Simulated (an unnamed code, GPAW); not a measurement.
# How BaHg2N2 (model structure) absorbs and reflects light, part 2 of 3

Aim: the dielectric function of BaHg2N2 (model structure), and the optical constants that follow from it. The cell was made here by substitution or stacking, whether or not such a phase is known. It was built so: All Cd replaced by Hg and P replaced by N in the P-3m1 structure of BaCd2P2. The cell is first relaxed with the unnamed code.

GPAW 26.7.0; DFT, RPBE, plane-wave PAW (GPAW data sets), scalar-relativistic, RPA, optical limit.

So far: The starting structure; Relaxation.

### 3. Ground state

First the ground state: is it a metal or has it a gap?

This step: DFT, RPBE, plane-wave PAW (GPAW data sets), scalar-relativistic, ground state (GPAW 26.7.0).

gs.py reads:

```python
from ase import Atoms
from ase.dft.bandgap import bandgap
from gpaw import GPAW, PW, FermiDirac

atoms = Atoms(['Hg', 'Hg', 'Ba', 'N', 'N'],
              cell=[[4.028504618401, 0.000000003001, 0.000000000000],
                    [-2.014252311800, 3.488787337298, 0.000000000000],
                    [0.000000000000, 0.000000000000, 7.117113392900]],
              scaled_positions=[[0.333333333333, 0.666666666667, 0.646002892200],
                                [0.666666666667, 0.333333333333, 0.353997107800],
                                [0.000000000000, 1.000000000000, 1.000000000000],
                                [0.333333333333, 0.666666666667, 0.246058025000],
                                [0.666666666667, 0.333333333333, 0.753941975000]],
              pbc=[True, True, True])
atoms.calc = GPAW(mode=PW(400), xc='RPBE', kpts={'size': (7, 7, 3), 'gamma': True},
                  occupations=FermiDirac(0.05), maxiter=150, txt='gs.txt')
print('energy (eV)', atoms.get_potential_energy())
print('Fermi level (eV)', atoms.calc.get_fermi_level())
print('valence electrons', atoms.calc.get_number_of_electrons())
print('gap (eV)', bandgap(atoms.calc, output=None)[0])
print('direct gap (eV)', bandgap(atoms.calc, direct=True, output=None)[0])
atoms.calc.write('gs.gpw')
```

Run with:

```sh
$ OMP_NUM_THREADS=1 python gs.py
```

Numbers of over 12 decimals in the logs are rounded to 6 here.

What it wrote:

```text
__  _  _
 | _ |_)|_||  |
 |__||  | ||/\| - 26.7.0

Versions:
  Python: 3.12.14
  ASE:    3.29.0
  Numpy:  2.5.5
  Scipy:  1.18.1
  Libxc:  7.0.0

Input parameters:
  mode=PW(ecut=400.0),
  kpts=MonkhorstPack(size=(7, 7, 3), gamma=True),
  maxiter=150,
  occupations=Occupations(name='fermi-dirac', width=0.05, fixmagmom=False),
  xc=XC(name='RPBE')

Diagonalizing LCAO Hamiltonian
Converting LCAO to pw mode

         Ba

             Hg  N

             N   Hg

Atoms  # Å, Bohr magnetons
|   | symbol |         x |        y |        z |    initial magnetic moments |
| 0 |     Hg | -0.000000 | 2.325858 | 4.597676 | ( 0.0000,  0.0000,  0.0000) |
| 1 |     Hg |  2.014252 | 1.162929 | 2.519438 | ( 0.0000,  0.0000,  0.0000) |
| 2 |     Ba | -2.014252 | 3.488787 | 7.117113 | ( 0.0000,  0.0000,  0.0000) |
| 3 |      N | -0.000000 | 2.325858 | 1.751223 | ( 0.0000,  0.0000,  0.0000) |
| 4 |      N |  2.014252 | 1.162929 | 5.365891 | ( 0.0000,  0.0000,  0.0000) |

Unit cell  # Å
| periodic |         x |        y |        z |  lengths |     angles |
|      yes |  4.028505 | 0.000000 | 0.000000 | 4.028505 |  90.000000 |
|      yes | -2.014252 | 3.488787 | 0.000000 | 4.028505 |  90.000000 |
|      yes |  0.000000 | 0.000000 | 7.117113 | 7.117113 | 120.000000 |

Number of symmetries: 12
Symmetry operations  # r_c * U_cc + t_c -> r_c
|    | kind |            matrix            |
|  0 |  σ   |  1, 1, 0,  0,-1, 0,  0, 0, 1 |
|  1 |  S6  |  1, 1, 0, -1, 0, 0,  0, 0,-1 |
|  2 |  E   |  1, 0, 0,  0, 1, 0,  0, 0, 1 |
|  3 |  C2  |  1, 0, 0, -1,-1, 0,  0, 0,-1 |
|  4 |  C2  |  0, 1, 0,  1, 0, 0,  0, 0,-1 |
|  5 |  C3  |  0, 1, 0, -1,-1, 0,  0, 0, 1 |
|  6 |  S6  |  0,-1, 0,  1, 1, 0,  0, 0,-1 |
|  7 |  σ   |  0,-1, 0, -1, 0, 0,  0, 0, 1 |
|  8 |  σ   | -1, 0, 0,  1, 1, 0,  0, 0, 1 |
|  9 |  i   | -1, 0, 0,  0,-1, 0,  0, 0,-1 |
| 10 |  C3  | -1,-1, 0,  1, 0, 0,  0, 0, 1 |
| 11 |  C2  | -1,-1, 0,  0, 1, 0,  0, 0,-1 |

BZ-sampling:
  Number of BZ points: 147
  Number of IBZ points: 20

  Monkhorst-Pack size: [7, 7, 3]
  Monkhorst-Pack shift: [0, 0, 0]

K-points  # in reciprocal-cell coordinates
|     |                                coordinates |     weight |
|   0 | (  0.00000000,   0.00000000,   0.00000000) | 0.00680272 |
|   1 | (  0.00000000,   0.00000000,   0.33333333) | 0.01360544 |
|   2 | (  0.14285714,   0.00000000,  -0.33333333) | 0.04081633 |
|   3 | (  0.14285714,   0.00000000,   0.00000000) | 0.04081633 |
|   4 | (  0.14285714,   0.00000000,   0.33333333) | 0.04081633 |
|   5 | (  0.28571429,  -0.14285714,   0.00000000) | 0.04081633 |
|   6 | (  0.28571429,  -0.14285714,   0.33333333) | 0.08163265 |
|   7 | (  0.28571429,   0.00000000,  -0.33333333) | 0.04081633 |
|   8 | (  0.28571429,   0.00000000,   0.00000000) | 0.04081633 |
|   9 | (  0.28571429,   0.00000000,   0.33333333) | 0.04081633 |
| ... |                                            |            |
|  19 | (  0.42857143,   0.42857143,   0.33333333) | 0.08163265 |

Plane wave coefficients: 1841
Cutoff: 400.0 eV

Spin-components: 1 (collinear spins)
Bands:           37
Projectors:      28
Spin-degeneracy: 2
Datatype:        complex128

Parallelization:
  kpt:    1
  domain: 1
  band:   1

Density:
  Valence electrons: 56.0
  Components: 1
  Grid points: [20 20 35]
  Charge: 0.0  # |e|

Potential:
  Grid points: [20 20 35]

species:
  Hg:
    name:    Mercury
    id:
    Z:       80.0
    valence: 18
    core:    62
    charge:  0.0  # [|e|]
    compensation charges:
      type: gauss
      rc: 0.41  # [Å]
      lmax: 2
    cutoffs:
      filter: 2.17  # [Å]
      core: 2.06  # [Å]
    projectors
    | kind |    occ | energy [eV] | rcut [Å] |
    |   6s |  2.000 |      -6.675 |    1.307 |
    |   5p |  6.000 |     -66.504 |    1.291 |
    |   6p |  0.000 |      -1.053 |    1.291 |
    |   5d | 10.000 |      -9.841 |    1.302 |
    |    s |        |      20.536 |    1.307 |
    |    d |        |      17.370 |    1.302 |

    Using partial waves for Hg as LCAO basis

  Ba:
    name:    Barium
    id:
    Z:       56.0
    valence: 10
    core:    46
    charge:  0.0  # [|e|]
    compensation charges:
      type: gauss
      rc: 0.37  # [Å]
      lmax: 2
    cutoffs:
      filter: 2.06  # [Å]
      core: 2.33  # [Å]
    projectors
    | kind |    occ | energy [eV] | rcut [Å] |
    |   5s |  2.000 |     -33.663 |    1.164 |
    |   6s |  2.000 |      -3.183 |    1.164 |
    |   5p |  6.000 |     -18.775 |    1.164 |
    |    p |        |       0.000 |    1.164 |
    |    d |        |       0.000 |    1.164 |
    |    d |        |      27.211 |    1.164 |

    Using partial waves for Ba as LCAO basis

  N:
    name:    Nitrogen
    id:
    Z:       7.0
    valence: 5
    core:    2
    charge:  0.0  # [|e|]
    compensation charges:
      type: gauss
      rc: 0.18  # [Å]
      lmax: 2
    cutoffs:
      filter: 1.11  # [Å]
      core: 0.96  # [Å]
    projectors
    | kind |    occ | energy [eV] | rcut [Å] |
    |   2s |  2.000 |     -18.658 |    0.603 |
    |   2p |  3.000 |      -7.050 |    0.529 |
    |    s |        |       8.553 |    0.603 |
    |    p |        |      20.161 |    0.529 |
    |    d |        |       0.000 |    0.577 |

    Using partial waves for N as LCAO basis

Reference energy: -1290596.519352  # eV

eigensolver:
  PPCG
  Converge bands: occupied
  niter=2

density mixing:
  MSR1-Mixer
  Pratt-step length: 0.05
  Maximum mixing coefficient: 0.75
  Old densities: 10
  SVD Regularization: 0.005
  Good broyden scale: 1.0
  Trust region scale: 1.0
  Backstep threshold: 4.0
  History deletion threshold: 6.0
  Fourier metric: weight=20.0, sigma=0.015

occupation numbers:
  Fermi-Dirac:
    width: 0.0500  # eV

poisson solver:
  ecut: 3200.0  # eV

xc functional:
  name: RPBE with 2 nearest neighbor stencil

convergence criteria:
- Maximum [total energy] change in last 3 cyles: 0.0005 eV / valence electron
- Maximum integral of absolute [dens]ity change: 0.0001 electrons / valence electron
- Maximum integral of absolute [eigenst]ate change: 4e-08 eV^2 / valence electron
maximum number of iterations: 150

SCF iterations
|iter     |      energy | eigst |  dens |
|iter:   1||  -15.908379 | +0.12 |       |
|iter:   2||  -14.800799 | -1.54 | -1.08 |
|iter:   3||  -12.796448 | -0.87 | -1.16 |
|iter:   4||  -12.709614 | -2.36 | -1.54 |
|iter:   5||  -12.732323 | -2.45 | -1.70 |
|iter:   6||  -12.744772 | -3.17 | -2.25 |
|iter:   7||  -12.747203c| -3.84 | -2.87 |
|iter:   8||  -12.747447c| -4.79 | -3.49 |
|iter:   9||  -12.747472c| -5.57 | -4.04c|
|iter:  10||  -12.747473c| -6.39 | -4.53c|
|iter:  11||  -12.747474c| -8.04c| -4.84c|

Converged in 11 steps
Energy contributions relative to reference atoms: (reference = -1290596.519352)

Energy contributions:
  Kinetic:          38.420861
  Coulomb:         -24.773765
  Zero:             -4.312740
  External:          0.000000
  Xc:              -22.079583
  Entropy:          -0.004493
  Spinorbit:         0.000000
  ----------------------------
  Free energy:     -12.749720
  Extrapolated:    -12.747474

dipole moment: (-12.194377, -21.121280, -43.087333)  # |e|*Ang

Fermi level: 7.095
Eigenvalues  # (at kpt = [0.000, 0.000, 0.000])
| band index |      eig [eV] | occ [0-2] |
|          0 |       -55.706 |     2.000 |
|        ... |               |           |
|         19 |         0.979 |     2.000 |
|         20 |         1.383 |     2.000 |
|         21 |         1.383 |     2.000 |
|         22 |         2.354 |     2.000 |
|         23 |         6.374 |     2.000 |
|         24 |         6.445 |     2.000 |
|         25 |         6.474 |     2.000 |
|         26 |         6.474 |     2.000 |
|         27 |         7.148 |     0.518 |
|         28 |         7.148 |     0.516 |
|         29 |         8.224 |     0.000 |
|         30 |        10.542 |     0.000 |
|         31 |        11.521 |     0.000 |
|         32 |        11.522 |     0.000 |
|         33 |        11.671 |     0.000 |
|         34 |        15.630 |     0.000 |
|        ... |               |           |
|         36 |        15.780 |     0.000 |

No gap
No difference between direct/indirect transitions

--- standard output ---
energy (eV) -12.747474
Fermi level (eV) 7.095138
valence electrons 56.0
gap (eV) 0.0
direct gap (eV) 0.0
```

Read-outs, printed or worked out from the files:

* energy: -12.75 eV
* Fermi energy: 7.095 eV
* electrons: 56

There are states at the Fermi level within the smearing, so the occupations stay smeared and the carriers get a Drude term.

### 4. Bands for the response

The response needs many more empty bands than the density does.

This step: DFT, RPBE, plane-wave PAW (GPAW data sets), scalar-relativistic, bands at fixed density (GPAW 26.7.0).

nscf.py reads:

```python
from ase.dft.bandgap import bandgap
from gpaw import GPAW, FermiDirac

calc = GPAW('gs.gpw').fixed_density(kpts={'size': (12, 12, 6), 'gamma': True}, nbands=68, convergence={'bands': 62},
                                    occupations=FermiDirac(0.05), txt='nscf.txt')
print('gap (eV)', bandgap(calc, output=None)[0])
print('direct gap (eV)', bandgap(calc, direct=True, output=None)[0])
print('top band over the Fermi level (eV)', min(calc.get_eigenvalues(kpt=k)[61] for k in range(len(calc.get_ibz_k_points()))) - calc.get_fermi_level())
calc.write('full.gpw', mode='all')
```

Run with:

```sh
$ OMP_NUM_THREADS=1 python nscf.py
```

What it wrote:

```text
Diagonalizing LCAO Hamiltonian
Converting LCAO to pw mode
convergence criteria:
- Maximum integral of absolute [eigenst]ate change: 4e-08 eV^2 / valence electron
maximum number of iterations: 150

SCF iterations
|iter     |      energy | eigst |  dens |
|iter:   1||             | +2.95 |       |
|iter:   2||             | +1.77 |       |
|iter:   3||             | +0.62 |       |
|iter:   4||             | -0.42 |       |
|iter:   5||             | -1.16 |       |
|iter:   6||             | -1.83 |       |
|iter:   7||             | -2.46 |       |
|iter:   8||             | -3.12 |       |
|iter:   9||             | -3.77 |       |
|iter:  10||             | -4.44 |       |
|iter:  11||             | -5.11 |       |
|iter:  12||             | -5.77 |       |
|iter:  13||             | -6.39 |       |
|iter:  14||             | -6.83 |       |
|iter:  15||             | -7.17 |       |
|iter:  16||             | -7.48c|       |
SCF steps: 16
  __  _  _
 | _ |_)|_||  |
 |__||  | ||/\| - 26.7.0

Versions:
  Python: 3.12.14
  ASE:    3.29.0
  Numpy:  2.5.5
  Scipy:  1.18.1
  Libxc:  7.0.0

Input parameters:
  mode=PW(ecut=400.0),
  convergence={'bands': 62},
  gpts=array([20, 20, 35]),
  kpts=MonkhorstPack(size=(12, 12, 6), gamma=True),
  maxiter=150,
  nbands=68,
  occupations=Occupations(name='fermi-dirac', width=0.05, fixmagmom=False),
  parallel={},
  xc=XC(name='RPBE')

--- standard output ---
gap (eV) 0.0
direct gap (eV) 0.0
top band over the Fermi level (eV) 23.042462
```

### 5. Dielectric function, RPA

Transitions between filled and empty bands, summed over the zone, give the optical response, so mesh, band count and broadening shape it.

The induced potential is part of this response.

This step: DFT, RPBE, plane-wave PAW (GPAW data sets), scalar-relativistic, RPA, optical limit (GPAW 26.7.0).

df.py reads:

```python
from gpaw.response.df import DielectricFunction

df = DielectricFunction('full.gpw', frequencies={'type': 'nonlinear', 'domega0': 0.03, 'omega2': 8},
                        ecut=50,
                        eta=0.05,
                        nbands=62,
                        rate=0.1,
                        txt='df.txt')
for direction in ['x', 'z']:
    df.get_dielectric_function(xc='RPA', direction=direction, filename=f'df_{direction}.csv')
```

Run with:

```sh
$ OMP_NUM_THREADS=1 python df.py
```

What it wrote:

```text
Using integrator: PointIntegrator
NonLinearFrequencyDescriptor(from 0.000 to 89.005 eV, 530 points)
Nonperiodic BCs:  [False False False]
Using integrator: PointIntegrator
NonLinearFrequencyDescriptor(from 0.000 to 89.005 eV, 530 points)
Nonperiodic BCs:  [False False False]
Using integrator: PointIntegrator

Calculating chi0 body with:
    Ground state adapter containing:
    Number of spins: 1
    Number of kpoints: 864
    Number of irreducible kpoints: 100
    Number of completely occupied states: 24
    Number of partially occupied states: 29

    Linear response parametrization:
    q_c: [0.0, 0.0, 0.0]
    Number of frequency points: 530
    Planewave cutoff: 50.0
    Number of bands: 62
    Number of planewaves: 87
    Broadening (eta): 0.05

Integrating chi0 body.

Symmetries of q_c:
    Direct symmetries (Uq -> q): 12
    Indirect symmetries (TUq -> q): 0
In total 12 allowed symmetries.

100 groups of equivalent kpoints. 88.425926% reduction.

Integral kind: spectral function

Calculating chi0 optical extensions with:
    Ground state adapter containing:
    Number of spins: 1
    Number of kpoints: 864
    Number of irreducible kpoints: 100
    Number of completely occupied states: 24
    Number of partially occupied states: 29

    Linear response parametrization:
    Number of frequency points: 530
    Planewave cutoff: 50.0
    Number of bands: 62
    Number of planewaves: 87
    Broadening (eta): 0.05
Integrating chi0 head and wings.

Symmetries of q_c:
    Direct symmetries (Uq -> q): 12
    Indirect symmetries (TUq -> q): 0
In total 12 allowed symmetries.

100 groups of equivalent kpoints. 88.425926% reduction.

Integral kind: spectral function wings

Calculating drude chi0 with:
    Number of frequency points:530
    Plasma frequency decay rate: 0.1 eV

    Ground state adapter containing:
    Number of spins: 1
    Number of kpoints: 864
    Number of irreducible kpoints: 100
    Number of completely occupied states: 24
    Number of partially occupied states: 29

Symmetries of q_c:
    Direct symmetries (Uq -> q): 12
    Indirect symmetries (TUq -> q): 0
In total 12 allowed symmetries.

100 groups of equivalent kpoints. 88.425926% reduction.

Integral kind: intraband
Plasma frequency:
[[0.49-0.j 0.  -0.j 0.  -0.j]
 [0.  -0.j 0.49-0.j 0.  -0.j]
 [0.  -0.j 0.  -0.j 0.44+0.j]]
```

The Im ε has structure finer than the step of the table below, so its rows give means over 1 eV, whole bins alone (the curve runs from 0.305 to 23.0 eV). Peaks (eV: height): E ∥ x 0.5: 18.2, 0.7: 17.9, 0.9: 19.1, 1.2: 13.8, 1.7: 15.9, 2.6: 9.88; E ∥ z 0.6: 14.5, 1.3: 10.7, 1.9: 14.1, 3.0: 8.47, 5.3: 7.48, 6.9: 6.17.

Sum at mesh points, not converged in k. The Im ε by photon energy; means over each step:

```csv
photon energy (eV),E ∥ x,E ∥ z
1,14.1,8.71
2,9.65,8.61
3,7.76,6.41
4,7.68,4.91
5,5.88,5.89
6,4.43,4.92
7,3.72,5.39
8,3.48,3.43
9,2.52,2.78
10,1.73,2.13
11,1.76,1.73
12,1.16,1.54
13,0.937,1.04
14,0.826,0.954
15,0.819,0.896
16,0.881,0.850
17,0.856,0.906
18,1.03,0.917
19,1.05,0.837
20,0.886,0.891
21,0.963,0.928
22,0.990,0.992
```

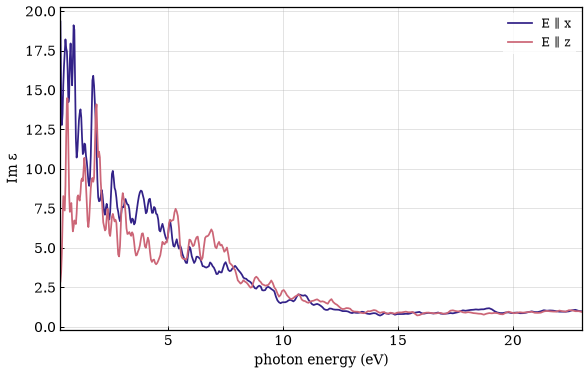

Im ε, plotted against photon energy.

Values under 1 per cm are given as 1; sum at mesh points, not converged in k. The absorption coefficient by photon energy:

```csv
photon energy (eV),E ∥ x (1/cm),E ∥ z (1/cm)
1.01,1.7e5,98839
1.99,3.3e5,3.9e5
3.02,4.6e5,4.9e5
3.98,7.1e5,5.0e5
4.98,7.7e5,6.0e5
6.02,9.3e5,8.5e5
6.99,9.8e5,1.2e6
8.03,1.2e6,1.2e6
9.02,1.2e6,1.2e6
10.03,9.6e5,1.2e6
11.03,1.2e6,1.0e6
12.02,9.3e5,1.1e6
13.00,7.8e5,9.9e5
14.04,7.6e5,9.2e5
14.96,6.9e5,7.7e5
16.03,7.7e5,7.1e5
16.96,7.4e5,7.8e5
18.05,9.3e5,9.3e5
18.97,1.2e6,8.9e5
20.06,9.9e5,9.4e5
20.95,1.1e6,1.0e6
22.02,1.2e6,1.2e6
23.01,1.4e6,1.3e6
```

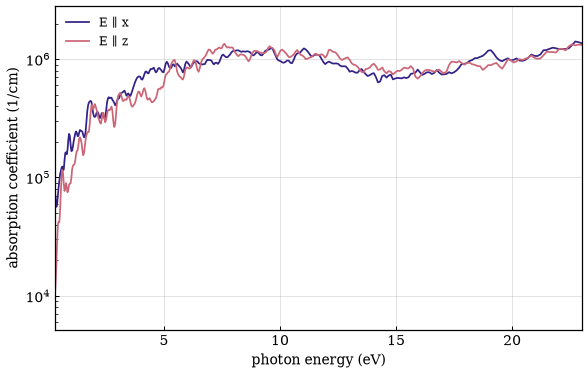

Absorption coefficient against photon energy.

[end of part 2 of 3]

[Machine, clock and banner lines and Python warnings are left out of the logs.]

[Logs are printed without paths, hosts, clocks, repeated set-up lines and the standing remarks that a program may print on its own settings, such as how far it seeks lower states.]

[Hosts, paths, dates, database ids (printed as entryN), source tags and the programs' standing remarks are cut or masked in the printed files.]
